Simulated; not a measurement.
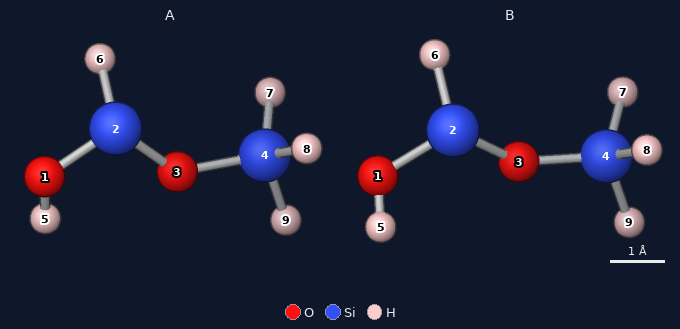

Two geometries of Si₂H₅O₂ (multiplicity 2) (coarse preliminary run), drawn at one scale. One is the start of a relaxation, the other its converged end. Style: ball-and-stick. Shown at a tilt.

Computed with UKS PBE-D4/def2-SVP. Set-up: force threshold 0.03 eV/Å; at most 200 steps.

> Which of the two is the end point?

Structure B is the relaxed one. The start comes from a force field. The largest move after the best rigid fit is that of H5, 0.47 Å. By element the largest moves are H 0.47 Å, O 0.38 Å, Si 0.08 Å. Some distances before and after: O1–Si2 1.611 → 1.679 Å, Si4–H7 1.450 → 1.505 Å, Si4–H8 1.455 → 1.506 Å, O1–H5 1.021 → 0.974 Å. Bond angles that change, for instance: Si2–O3–Si4 134.3° → 143.2°, O1–Si2–H6 109.4° → 103.8°, O3–Si4–H9 103.1° → 108.2°. Among other motions, groups turn about O1–Si2 by about 70°. After 12 accepted moves (14 points after the start) the energy has fallen by 26.6 kJ/mol. The largest force component goes from 3.5 to 0.03 eV/Å. The line search rejected the trial steps at points 4, 6 of the run, counted from 0. The run took about 40 core-seconds on a shared host.

Hardware used: 2 threads of AMD EPYC 7R13. The machine was shared with other jobs. The program was a development build.
